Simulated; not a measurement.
**NaI (P6_3/mmc, relaxed from the wurtzite prototype): testing the settings of Wannier runs**

Aim: run 4 Wannier inputs for NaI (P6_3/mmc, relaxed from the wurtzite prototype) as typed, and read from each log whether it ends well.

Program: an electronic-structure code. Level of theory: plane waves, PAW; the settings change from run to run, as each input shows. These are calculated values, not measurements.

## Step 1: The starting structure

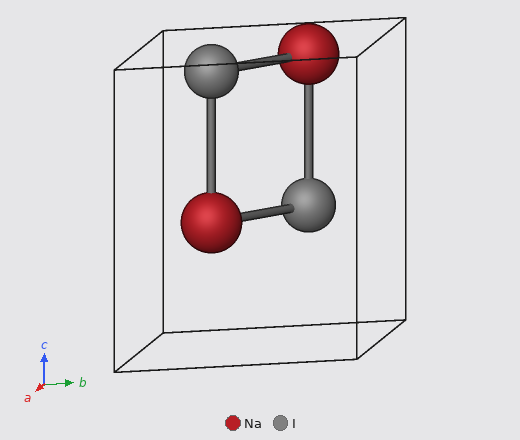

The starting structure, seen slightly off an axis (sodium red, iodine grey). Atoms on the faces are drawn again on the opposite ones.

Structure file:

```cif
data_structure
_symmetry_space_group_name_H-M 'P6_3/mmc'
_symmetry_Int_Tables_number 194
_cell_length_a 5.4165
_cell_length_b 5.4165
_cell_length_c 6.4592
_cell_angle_alpha 90.000
_cell_angle_beta 90.000
_cell_angle_gamma 120.000
_cell_volume 164.11
loop_
_atom_site_label
_atom_site_type_symbol
_atom_site_symmetry_multiplicity
_atom_site_Wyckoff_symbol
_atom_site_fract_x
_atom_site_fract_y
_atom_site_fract_z
_atom_site_occupancy
Na1 Na 2 d 0.33333 0.66667 0.75000 1
I1 I 2 c 0.33333 0.66667 0.25000 1
```

Cell and atoms come from an earlier r2SCAN relaxation. No run includes spin-orbit coupling, which matters for I.

## Step 2: Try 1

Input file input.yaml:

```yaml
crystal:
  lattice:
    - [5.4164807906, 0.0, 0.0]
    - [-2.7082403953, 4.6908099638, 0.0]
    - [0.0, 0.0, 6.4591768406]
  atoms:
    - { symbol: Na, position: [0.3333333333, 0.6666666667, -0.0625512453] }
    - { symbol: Na, position: [0.6666666667, 0.3333333333, 0.4374487547] }
    - { symbol: I, position: [0.3333333333, 0.6666666667, 0.4375512453] }
    - { symbol: I, position: [0.6666666667, 0.3333333333, 0.9375512453] }
kpoints:
  mp_grid: { grid: [6, 6, 4] }
  band_path:
    path:
      - [[0.0, 0.0, 0.0], [0.5, 5.800320366226e-17, 1.337615996354e-32], [0.3333333333333, 0.3333333333333, 1.181998648668e-32], [0.0, 0.0, 0.0], [-3.104978233431e-49, 2.888156272225e-49, 0.5], [0.5, 5.800320366226e-17, 0.5], [0.3333333333333, 0.3333333333333, 0.5], [-3.104978233431e-49, 2.888156272225e-49, 0.5]]
      - [[0.5, 5.800320366226e-17, 0.5], [0.5, 5.800320366226e-17, 1.337615996354e-32]]
      - [[0.3333333333333, 0.3333333333333, 0.5], [0.3333333333333, 0.3333333333333, 1.181998648668e-32]]
    npoints: 10
hamiltonian:
  xc: pbe
scf:
  occupations: { method: fixed }
  n_extra_bands: 6
output:
  forces: false
  stress: false
  eigenvalues: true
  wannier:
    kmesh: [6, 6, 4]
    projections: [{ species: I, l: s, shell: 5 }, { species: I, l: p, shell: 5 }]
    minimise: true
    write_hr: true
    conv_tol: 1.0e-08
    max_iter: 3000
```

On the command line:

```
$ dft run input.yaml --threads 4 --pin off --max-ram 3686MiB --backend cpu --events-out ev --progress --plain --runs-dir out
```

Output:

```text
Error: inconsistent input (output.wannier, hamiltonian.pseudopotentials): output.wannier: this run holds the 12 operations that detection took, and crystal.atoms[].position lies near others that were not taken. On PAW files bands that the crystal's symmetry makes degenerate can then part by more than the end of the set can be checked for, and the set is refused — if the symmetric sites are meant (of a frozen-density pass: in the run whose state it reads), write each position of crystal.atoms that the symmetry fixes as a fraction (1/3) or to more decimals, or raise crystal.symmetry.tolerance (where the deck also draws the warning structure_left_as_typed, near_symmetry_operation_missed_by_atoms or symmetry_narrowed_to_a_group, go by the way out that it names instead; else the others lie within 1e-3); or set crystal.symmetry: { detect: false, analysis: as_solved } (a key that needs symmetry detection or time reversal refuses this as the deck is read), under which the count is checked by the level width alone
```

Run time: 0.06 s. Hardware: 4 threads of Arm Neoverse V1, shared host; peak memory 0.092 GiB.

Refused before any calculation. The last message names the cause.

## Step 3: Try 2

Edit input.yaml of step 2 so:

```diff
@@ -29,3 +29,3 @@
     kmesh: [6, 6, 4]
-    projections: [{ species: I, l: s, shell: 5 }, { species: I, l: p, shell: 5 }]
+    projections: [{ species: I, l: p, shell: 5 }]
     minimise: true
```

On the command line:

```
$ dft run input.yaml --threads 4 --pin off --max-ram 3686MiB --backend cpu --events-out ev --progress --plain --runs-dir out
```

Output:

```text
Error: inconsistent input (output.wannier, hamiltonian.pseudopotentials): output.wannier: this run holds the 12 operations that detection took, and crystal.atoms[].position lies near others that were not taken. On PAW files bands that the crystal's symmetry makes degenerate can then part by more than the end of the set can be checked for, and the set is refused — if the symmetric sites are meant (of a frozen-density pass: in the run whose state it reads), write each position of crystal.atoms that the symmetry fixes as a fraction (1/3) or to more decimals, or raise crystal.symmetry.tolerance (where the deck also draws the warning structure_left_as_typed, near_symmetry_operation_missed_by_atoms or symmetry_narrowed_to_a_group, go by the way out that it names instead; else the others lie within 1e-3); or set crystal.symmetry: { detect: false, analysis: as_solved } (a key that needs symmetry detection or time reversal refuses this as the deck is read), under which the count is checked by the level width alone
```

Wall time 0.06 s (4 threads of Arm Neoverse V1, shared host); peak memory 0.092 GiB.

The program refused the input. The last message names the cause.

## Step 4: Try 3

Input file input.yaml:

```yaml
crystal:
  lattice:
    - [5.4164807906, 0.0, 0.0]
    - [-2.7082403953, 4.6908099638, 0.0]
    - [0.0, 0.0, 6.4591768406]
  atoms:
    - { symbol: Na, position: [0.3333333333, 0.6666666667, -0.0625512453] }
    - { symbol: Na, position: [0.6666666667, 0.3333333333, 0.4374487547] }
    - { symbol: I, position: [0.3333333333, 0.6666666667, 0.4375512453] }
    - { symbol: I, position: [0.6666666667, 0.3333333333, 0.9375512453] }
kpoints:
  mp_grid: { grid: [6, 6, 4] }
  band_path:
    path:
      - [0.0, 0.0, 0.0]
      - [0.5, 0.0, 0.0]
      - [0.3333333333, 0.3333333333, 0.0]
      - [0.0, 0.0, 0.5]
      - [0.5, 0.0, 0.5]
      - [0.3333333333, 0.3333333333, 0.5]
    npoints: 1
hamiltonian:
  xc: hse06
scf:
  occupations: { method: fixed }
  n_extra_bands: 6
output:
  forces: false
  stress: false
  eigenvalues: true
  wannier:
    kmesh: [6, 6, 4]
    projections: [{ species: I, l: p, shell: 5 }]
    minimise: true
    write_hr: true
    conv_tol: 1.0e-08
    max_iter: 3000
```

On the command line:

```
$ dft run input.yaml --threads 4 --pin off --max-ram 3686MiB --backend cpu --events-out ev --progress --plain --runs-dir out
```

Output:

```text
Error: inconsistent input (output.wannier, hamiltonian.pseudopotentials): output.wannier: this run holds the 12 operations that detection took, and crystal.atoms[].position lies near others that were not taken. On PAW files bands that the crystal's symmetry makes degenerate can then part by more than the end of the set can be checked for, and the set is refused — if the symmetric sites are meant (of a frozen-density pass: in the run whose state it reads), write each position of crystal.atoms that the symmetry fixes as a fraction (1/3) or to more decimals, or raise crystal.symmetry.tolerance (where the deck also draws the warning structure_left_as_typed, near_symmetry_operation_missed_by_atoms or symmetry_narrowed_to_a_group, go by the way out that it names instead; else the others lie within 1e-3); or set crystal.symmetry: { detect: false, analysis: as_solved } (a key that needs symmetry detection or time reversal refuses this as the deck is read), under which the count is checked by the level width alone
```

It took 0.81 s on 4 threads of Arm Neoverse V1, shared host; peak memory 0.16 GiB.

Refused before any calculation. The last message names the cause.

## Step 5: Try 4

Edit input.yaml of step 4 so:

```diff
@@ -14,11 +14,8 @@
     path:
-      - [0.0, 0.0, 0.0]
-      - [0.5, 0.0, 0.0]
-      - [0.3333333333, 0.3333333333, 0.0]
-      - [0.0, 0.0, 0.5]
-      - [0.5, 0.0, 0.5]
-      - [0.3333333333, 0.3333333333, 0.5]
-    npoints: 1
+      - [[0.0, 0.0, 0.0], [0.5, 5.800320366226e-17, 1.337615996354e-32], [0.3333333333333, 0.3333333333333, 1.181998648668e-32], [0.0, 0.0, 0.0], [-3.104978233431e-49, 2.888156272225e-49, 0.5], [0.5, 5.800320366226e-17, 0.5], [0.3333333333333, 0.3333333333333, 0.5], [-3.104978233431e-49, 2.888156272225e-49, 0.5]]
+      - [[0.5, 5.800320366226e-17, 0.5], [0.5, 5.800320366226e-17, 1.337615996354e-32]]
+      - [[0.3333333333333, 0.3333333333333, 0.5], [0.3333333333333, 0.3333333333333, 1.181998648668e-32]]
+    npoints: 10
 hamiltonian:
-  xc: hse06
+  xc: pbe
 scf:
@@ -31,3 +28,3 @@
   wannier:
-    kmesh: [6, 6, 4]
+    kmesh: [4, 4, 4]
     projections: [{ species: I, l: p, shell: 5 }]
@@ -36,2 +33,2 @@
     conv_tol: 1.0e-08
-    max_iter: 3000
+    max_iter: 1000
```

On the command line:

```
$ dft run input.yaml --threads 4 --pin off --max-ram 3686MiB --backend cpu --events-out ev --progress --plain --runs-dir out
```

Output:

```text
Error: inconsistent input (output.wannier, hamiltonian.pseudopotentials): output.wannier: this run holds the 12 operations that detection took, and crystal.atoms[].position lies near others that were not taken. On PAW files bands that the crystal's symmetry makes degenerate can then part by more than the end of the set can be checked for, and the set is refused — if the symmetric sites are meant (of a frozen-density pass: in the run whose state it reads), write each position of crystal.atoms that the symmetry fixes as a fraction (1/3) or to more decimals, or raise crystal.symmetry.tolerance (where the deck also draws the warning structure_left_as_typed, near_symmetry_operation_missed_by_atoms or symmetry_narrowed_to_a_group, go by the way out that it names instead; else the others lie within 1e-3); or set crystal.symmetry: { detect: false, analysis: as_solved } (a key that needs symmetry detection or time reversal refuses this as the deck is read), under which the count is checked by the level width alone
```

Run time: 0.06 s. Hardware: 4 threads of Arm Neoverse V1, shared host; peak memory 0.092 GiB.

Refused before any calculation. The last message names the cause.

## Step 6: Summary

| try | settings | ended | fault | time |
| --- | --- | --- | --- | --- |
| 1 | PBE, 8 functions, 6×6×4 | refused | see the message | 0.06 s |
| 2 | PBE, 6 functions, 6×6×4 | refused | see the message | 0.06 s |
| 3 | HSE06, 6 functions, 6×6×4 | refused | see the message | 0.81 s |
| 4 | PBE, 6 functions, 4×4×4 | refused | see the message | 0.06 s |

In words: 4 refused. No run passed without a fault or warning, so no result is quoted.
